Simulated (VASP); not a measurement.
# Which face does Pt expose?, part 2 of 5

Aim: compare the low-index faces of Pt at one level of theory.

VASP 6.6.1; PBEsol; plane waves and PAW (Pt).

So far. Step 3 (The bulk reference, job self-consistent run, k-mesh …): The run ends at a pressure of -0.99 GPa.

## Step 4: Relaxing the slab, 7 atoms, face Pt(111)

System of this step: Pt(111). The cell holds 7 atoms: 7 Pt. Its edges and angles: a = 2.769 Å, b = 2.769 Å, c = 28.566 Å, α = 90.0°, β = 90.0°, γ = 60.0°. It derives from Pt. 7 layers of fcc Pt, cut at this functional's lattice. Vacuum lies along c.

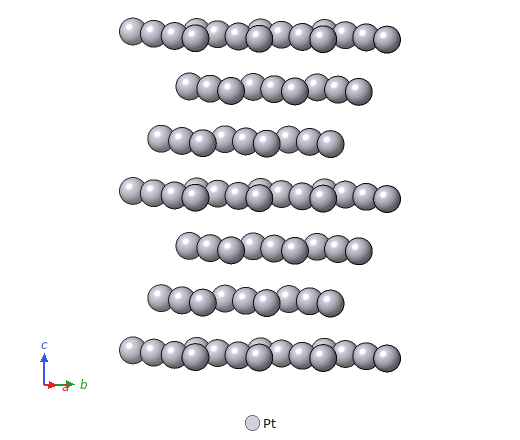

The cell of this step (platinum light grey). 3×3×1 cells are drawn. Some periodic images of atoms are drawn too.

All atoms relax at the fixed cell.

The input, INCAR:

```
SYSTEM = Pt
PREC = Normal
ENCUT = 320
EDIFF = 1E-05
NELM = 120
ISMEAR = 1
SIGMA = 0.15
LREAL = .FALSE.
ALGO = Fast
GGA = PS
NBANDS = 43
LORBIT = 11
LWAVE = .FALSE.
LCHARG = .FALSE.
KPAR = 4
IBRION = 2
NSW = 40
ISIF = 2
EDIFFG = -0.03
POTIM = 0.4
MAXMIX = 40
```

The input, POSCAR:

```
Pt
1.0
    2.7691764907      0.0000000000      0.0000000000
    1.3845882454      2.3981771885      0.0000000000
    0.0000000000      0.0000000000     28.5661388200
Pt
7
Direct
    0.0000000000      0.0000000000      0.2625486100
    0.3333333300      0.3333333300      0.3416990700
    0.6666666700      0.6666666700      0.4208495400
    0.0000000000      0.0000000000      0.5000000000
    0.3333333300      0.3333333300      0.5791504600
    0.6666666700      0.6666666700      0.6583009300
    0.0000000000      0.0000000000      0.7374513900
```

The input, KPOINTS:

```
Automatic mesh
0
Gamma
12 12 1
0 0 0
```

Potentials, in the order of the species: Pt (PBE family, release 64).

Command:

```sh
$ mpirun -np 4 vasp_std
```

The program printed:

```text
[banner, memory and clock lines left out]
running    4 mpi-ranks, on    1 nodes
 distrk:  each k-point on    1 cores,    4 groups
 distr:  one band on    1 cores,    1 groups

 POSCAR found type information on POSCAR Pt
 POSCAR found :  1 types and       7 ions
 [... a notice as in an earlier step ...]

 LDA part: xc-table for (Slater+PW92), standard interpolation
 POSCAR, INCAR and KPOINTS ok, starting setup
 FFT: planning ... GRIDC
 FFT: planning ... GRID_SOFT
 FFT: planning ... GRID
 WAVECAR not read
 entering main loop
       N       E                     dE             d eps       ncg     rms          rms(c)
DAV:   1     0.359022147359E+03    0.35902E+03   -0.26172E+04  1650   0.998E+02
DAV:   2    -0.313111689764E+02   -0.39033E+03   -0.37060E+03  1978   0.255E+02
DAV:   3    -0.498111075380E+02   -0.18500E+02   -0.17252E+02  1990   0.510E+01
DAV:   4    -0.504654572775E+02   -0.65435E+00   -0.61952E+00  1988   0.920E+00
DAV:   5    -0.504810434626E+02   -0.15586E-01   -0.15443E-01  1873   0.149E+00    0.328E+01
RMM:   6    -0.535745976339E+02   -0.30936E+01   -0.79927E+00  1638   0.138E+01    0.310E+01
RMM:   7    -0.654055801317E+02   -0.11831E+02   -0.17280E+01  1748   0.134E+01    0.340E+01
RMM:   8    -0.651382517624E+02    0.26733E+00   -0.17906E+01  1740   0.161E+01    0.319E+01
RMM:   9    -0.533204070140E+02    0.11818E+02   -0.56664E+00  1643   0.987E+00    0.185E+01
RMM:  10    -0.518644255205E+02    0.14560E+01   -0.99151E+00  1743   0.115E+01    0.178E+01
RMM:  11    -0.478950239833E+02    0.39694E+01   -0.25517E+00  1647   0.652E+00    0.863E+00
RMM:  12    -0.475780685399E+02    0.31696E+00   -0.58106E-01  1659   0.250E+00    0.616E+00
RMM:  13    -0.473013985977E+02    0.27667E+00   -0.20753E-01  1677   0.165E+00    0.331E+00
RMM:  14    -0.473541003986E+02   -0.52702E-01   -0.70369E-02  1707   0.758E-01    0.393E+00
RMM:  15    -0.475009294612E+02   -0.14683E+00   -0.17959E-01  1844   0.158E+00    0.593E+00
RMM:  16    -0.473226804019E+02    0.17825E+00   -0.21014E-02  1651   0.614E-01    0.327E+00
RMM:  17    -0.472647840931E+02    0.57896E-01   -0.14610E-02  1670   0.461E-01    0.102E+00
RMM:  18    -0.472619768394E+02    0.28073E-02   -0.31679E-03  1757   0.189E-01    0.619E-01
RMM:  19    -0.472586679514E+02    0.33089E-02   -0.18629E-03  1660   0.157E-01    0.241E-01
RMM:  20    -0.472585243455E+02    0.14361E-03   -0.44730E-04  1763   0.654E-02    0.195E-01
RMM:  21    -0.472583076146E+02    0.21673E-03   -0.24457E-04  1624   0.607E-02    0.141E-01
RMM:  22    -0.472581368462E+02    0.17077E-03   -0.13791E-04  1580   0.440E-02    0.811E-02
RMM:  23    -0.472581271285E+02    0.97178E-05   -0.55840E-05  1313   0.249E-02
   1 F= -.47258127E+02 E0= -.47255589E+02  d E =-.472581E+02
 curvature:   0.00 expect dE= 0.000E+00 dE for cont linesearch  0.000E+00
 trial: gam= 0.00000 g(F)=  0.462E-02 g(S)=  0.000E+00 ort = 0.000E+00 (trialstep = 0.100E+01)
 search vector abs. value=  0.462E-02
 bond charge predicted
       N       E                     dE             d eps       ncg     rms          rms(c)
DAV:   1    -0.472601289449E+02   -0.19921E-02   -0.10184E+00  1704   0.387E+00    0.222E-01
RMM:   2    -0.472608779062E+02   -0.74896E-03   -0.10065E-02  1646   0.564E-01    0.262E-01
RMM:   3    -0.472609105654E+02   -0.32659E-04   -0.16122E-03  1687   0.214E-01    0.119E-01
RMM:   4    -0.472610243131E+02   -0.11375E-03   -0.47598E-04  1656   0.106E-01    0.926E-02
RMM:   5    -0.472609737157E+02    0.50597E-04   -0.13503E-04  1631   0.546E-02    0.292E-02
RMM:   6    -0.472610632954E+02   -0.89580E-04   -0.56897E-05  1257   0.307E-02    0.421E-02
RMM:   7    -0.472610690929E+02   -0.57975E-05   -0.12189E-05   937   0.145E-02
   2 F= -.47261069E+02 E0= -.47258617E+02  d E =-.294196E-02
[...]
3 F= -.47261247E+02 E0= -.47258825E+02  d E =-.311961E-02
 curvature:  -0.62 expect dE=-0.227E-03 dE for cont linesearch -0.340E-07
 trial: gam= 0.08292 g(F)=  0.367E-03 g(S)=  0.000E+00 ort =-0.159E-04 (trialstep = 0.105E+01)
 search vector abs. value=  0.396E-03
 bond charge predicted
       N       E                     dE             d eps       ncg     rms          rms(c)
DAV:   1    -0.472615099195E+02   -0.27138E-03   -0.91964E-02  1676   0.116E+00    0.691E-02
RMM:   2    -0.472616127401E+02   -0.10282E-03   -0.80982E-04  1650   0.164E-01    0.129E-01
RMM:   3    -0.472615802088E+02    0.32531E-04   -0.14508E-04  1613   0.640E-02    0.270E-02
RMM:   4    -0.472615920445E+02   -0.11836E-04   -0.33348E-05  1065   0.275E-02    0.270E-02
RMM:   5    -0.472615903389E+02    0.17056E-05   -0.12405E-05   896   0.166E-02
   4 F= -.47261590E+02 E0= -.47259190E+02  d E =-.343602E-03
 trial-energy change:   -0.000344  1 .order   -0.000298   -0.000383   -0.000212
 step:   1.4489(harm=  2.3512)  dis= 0.00375  next Energy=   -47.261634 (dE=-0.387E-03)
 reached required accuracy - stopping structural energy minimisation
```

It took 33 s on 4 MPI ranks of AMD EPYC 7R43, shared host; peak memory 0.62 GiB; 2.1 min of CPU time.

From OUTCAR (step 4):

```text
  LATTYP: Found a hexagonal cell.
 ALAT       =     2.7691764907
 C/A-ratio  =    10.3157523241

 Subroutine GETGRP returns: Found 12 space group operations
 (whereof 12 operations were pure point group operations)

The static configuration has the point symmetry D_3d.

 Found     19 irreducible k-points:

   k-points           NKPTS =     19   k-points in BZ     NKDIM =     19   number of bands    NBANDS=     43

   dimension x,y,z NGX =    12 NGY =   12 NGZ =  126
   dimension x,y,z NGXF=    24 NGYF=   24 NGZF=  252

   ENCUT  =  320.0 eV  23.52 Ry    4.85 a.u.   4.04  4.04 41.67*2*pi/ulx,y,z

   NELECT =      70.0000    total number of electrons

 E-fermi :   3.5808

 k-point     1 :       0.0000    0.0000    0.0000
  band No.  band energies     occupation
    ...
     38       3.4216      2.06076
     39       3.4216      2.06076
     40       3.5820      0.98713
     41       3.6041      0.74075
     42       3.6041      0.74074
     43       3.8918     -0.01252

 k-point     2 :       0.0833    0.0000    0.0000
  band No.  band energies     occupation
    ...
     36       2.5883      2.00000
     37       2.9723      2.00000
     38       2.9802      2.00000
     39       3.4306      2.05061
     40       3.6207      0.56675
     41       3.7118     -0.01289
     42       4.6980     -0.00000
     43       5.1939     -0.00000

  Total       -5.3484502     -5.3484502     -1.0548967     -0.0000000     -0.0000000      0.0000000
  in kB      -45.1705205    -45.1705205     -8.9091666     -0.0000000     -0.0000000      0.0000000
  external PRESSURE =     -33.0834025 kB  Pullay stress =       0.0000000 kB

  energy-cutoff  :      320.00
  volume of cell :      189.71
      direct lattice vectors                 reciprocal lattice vectors
     2.769176491  0.000000000  0.000000000     0.361118189 -0.208491684  0.000000000
     1.384588245  2.398177189  0.000000000     0.000000000  0.416983368  0.000000000
     0.000000000  0.000000000 28.566138820     0.000000000  0.000000000  0.035006481

 POSITION                                       TOTAL-FORCE (eV/Angst)
 -----------------------------------------------------------------------------------
      0.00000      0.00000      7.49404        -0.000000     -0.000000     -0.000117
      1.38459      0.79939      9.77212         0.000000      0.000000      0.026535
      2.76918      1.59878     12.02382         0.000000      0.000000      0.029666
      2.76918      0.00000     14.28307        -0.000000      0.000000      0.000000
      1.38459      0.79939     16.54232        -0.000000     -0.000000     -0.029666
      2.76918      1.59878     18.79402        -0.000000     -0.000000     -0.026535
      1.38459      2.39818     21.07209         0.000000      0.000000      0.000117
 -----------------------------------------------------------------------------------
    total drift:                                0.000000      0.000000      0.000000

  FREE ENERGIE OF THE ION-ELECTRON SYSTEM (eV)
  ---------------------------------------------------
  free  energy   TOTEN  =       -47.2615903389 eV

  energy  without entropy=      -47.2543879709  energy(sigma->0) =      -47.25918955

 total charge
# of ion       s       p       d       tot
------------------------------------------
    1        0.632   0.473   8.002   9.108
    2        0.626   0.607   8.035   9.268
    3        0.636   0.622   8.032   9.291
    4        0.636   0.621   8.039   9.296
    5        0.636   0.622   8.032   9.291
    6        0.626   0.607   8.035   9.268
    7        0.632   0.473   8.002   9.108
--------------------------------------------------
tot          4.425   4.027  56.177  64.630

[... 1 part as in an earlier step ...]

[... 7 further parts left out ...]
```

CONTCAR:

```
Pt
   1.00000000000000
     2.7691764907000000    0.0000000000000000    0.0000000000000000
     1.3845882454000000    2.3981771885000001    0.0000000000000000
     0.0000000000000000    0.0000000000000000   28.5661388199999990
  Pt
     7
Direct
     0.0000000000000000    0.0000000000000000    0.2623401404039233
     0.3333333300000021    0.3333333300000021    0.3420876294802745
     0.6666666699999979    0.6666666699999979    0.4209117043422409
     1.0000000000000000    0.0000000000000000    0.5000000000000000
     0.3333333300000021    0.3333333300000021    0.5790882956577591
     0.6666666699999979    0.6666666699999979    0.6579123705197255
     0.0000000000000000    1.0000000000000000    0.7376598595960766
```

The run keeps the 12 symmetry operations of its start, so it cannot find a distortion of lower symmetry.

The steps of the relaxation:

```csv
step,energy less that of the first step (eV),largest force (eV/Å)
1,0.0000,0.2130
2,-0.0029,0.0528
3,-0.0031,0.0686
4,-0.0035,0.0297
```

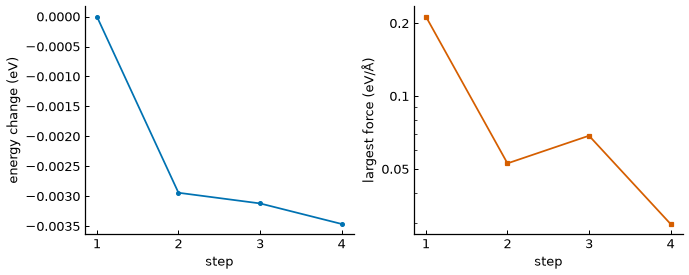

Energy and largest force along the relaxation.

The atoms that moved most (Å):

| atom | dx | dy | dz | length |
| --- | --- | --- | --- | --- |
| Pt2 | 0.000 | 0.000 | 0.011 | 0.011 |
| Pt6 | 0.000 | 0.000 | -0.011 | 0.011 |
| Pt1 | 0.000 | 0.000 | -0.006 | 0.006 |
| Pt7 | 0.000 | 0.000 | 0.006 | 0.006 |

Final coordinates:

```cif
data_structure
_symmetry_space_group_name_H-M 'P 1'
_symmetry_Int_Tables_number 1
_cell_length_a 2.7692
_cell_length_b 2.7692
_cell_length_c 28.5661
_cell_angle_alpha 90.000
_cell_angle_beta 90.000
_cell_angle_gamma 60.000
_cell_volume 189.71
loop_
_atom_site_label
_atom_site_type_symbol
_atom_site_fract_x
_atom_site_fract_y
_atom_site_fract_z
_atom_site_occupancy
Pt1 Pt 0.00000 0.00000 0.26234 1
Pt2 Pt 0.33333 0.33333 0.34209 1
Pt3 Pt 0.66667 0.66667 0.42091 1
Pt4 Pt 0.00000 0.00000 0.50000 1
Pt5 Pt 0.33333 0.33333 0.57909 1
Pt6 Pt 0.66667 0.66667 0.65791 1
Pt7 Pt 0.00000 0.00000 0.73766 1
```

Numbers from this step:

* electronic cycles: 38
* electrons: 70
* free energy (TOTEN): -47.26 eV
* energy at zero smearing: -47.26 eV
* Fermi energy: 3.581 eV

The run ended after 4 ionic steps, 0.003 eV below its first step, once the forces on the free atoms met EDIFFG = -0.03.

(Continued in part 3 of 5.)

[Lines on the potential files, build, host, timing and source positions are cut from VASP's logs without a mark.]

[Logs are printed without paths, hosts, clocks, repeated set-up lines and the standing remarks that a program may print on its own settings, such as how far it seeks lower states.]

[Hosts, paths, dates, database ids (printed as entryN), source tags and the programs' standing remarks are cut or masked in the printed files.]

[Runs that stopped without an error message from VASP are left out.]

[In band tables of VASP the shares of atoms and orbitals are scaled to a sum of 1 inside the atoms' spheres.]
